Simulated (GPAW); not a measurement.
## 1T-SiO2 monolayer: dipole along the normal against field, fitted and tested on a withheld row

System: 1T-SiO2 monolayer, 2 O and 1 Si in the cell. Cell as run: a = 2.683, b = 2.683, c = 19.856 Å, angles 90.0, 90.0, 120.0°, 3 atoms. From the study “1T-SiO2 monolayer in an electric field”.

Method: GPAW, PAW setups; layer in a repeated cell with vacuum, relaxation of atoms and in-plane cell; induced dipole against applied field (GPAW 26.7.0). Settings shared by all rows: cutoff 500 eV. The levels nearest the Fermi level on the mesh lie 6.73 eV apart, so the slab is gapped there: the smearing puts the Fermi level inside the gap, and from either face the ionisation energy is the work function plus 1.7 eV. Both are Kohn-Sham levels on the mesh, and semilocal gaps are too small, so the affinity tends to come out too large and the ionisation energy too small. The layer's cell and atoms come from the relaxation; spin-orbit coupling and temperature are left out.

Results; the value marked ? is withheld:

```tsv
field (V/Å)	dipole along the normal (e·Å)
-0.2	-0.01892
-0.1	-0.00946
-0.05	-0.00473
0	-0.00007
0.05	0.00473
0.1	?
0.2	0.01893
0.3	0.02840
```

**Question.** Choose a law, fit it, and give the withheld dipole along the normal (field = 0.1 V/Å).

**Law.** In a weak field the induced dipole is proportional to the field, so the points should lie on a straight line whose intercept is the permanent dipole. In symbols, p = c0 + c1 F, with dipole along the normal in e·Å.

**Fit.** Least squares on 7 rows: the means are 0.0285714 for F and 0.00269714 for the value; the sums about the means are Sxx = 0.179286 and Sxy = 0.0169696. So c1 = Sxy/Sxx = 0.094651 and c0 = 0.00269714 − c1 × 0.0285714 = -7.1713e-6.

```tsv
field (V/Å)	computed	fit	computed − fit
-0.2	-0.01892	-0.018937	0.000017
-0.1	-0.00946	-0.009472	0.000012
-0.05	-0.00473	-0.004740	0.000010
0	-0.00007	-0.000007	-0.000063
0.05	0.00473	0.004725	0.000005
0.2	0.01893	0.018923	0.000007
0.3	0.02840	0.028388	0.000012
```

The slope, 0.0947 e Å²/V, is the response of the cell; times 14.40 eV Å it is a polarisability volume α of 1.36 Å³. Over the cell's area of 6.235 Å², 4πα/A = 2.75 Å, which in a slab model is d (1 − 1/ε).

**Prediction.** At field = 0.1 V/Å the law predicts 0.009458 e·Å. The computed value is 0.00947 e·Å, 0.000012 above the prediction (0.1 % of it). The row lies between fitted rows, so this is an interpolation. The miss is smaller than the rms residual of the fit, 0.000026.

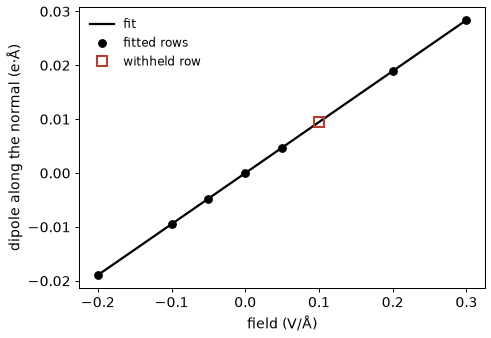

The rows, the fitted law and the withheld row.

Wall times in the study that this comes from, which may hold more runs than are used here (GPAW, whole script, PBE, SiO2, 3 atoms, k-mesh 15×15, cutoff 500 eV): 8 runs, 18 to 67 s each, on 1 thread of Arm Neoverse V1, shared host.

[Logs are printed without paths, hosts, clocks, repeated set-up lines and the standing remarks that a program may print on its own settings, such as how far it seeks lower states.]

[Hosts, paths, dates, database ids (printed as entryN), source tags and the programs' standing remarks are cut or masked in the printed files.]
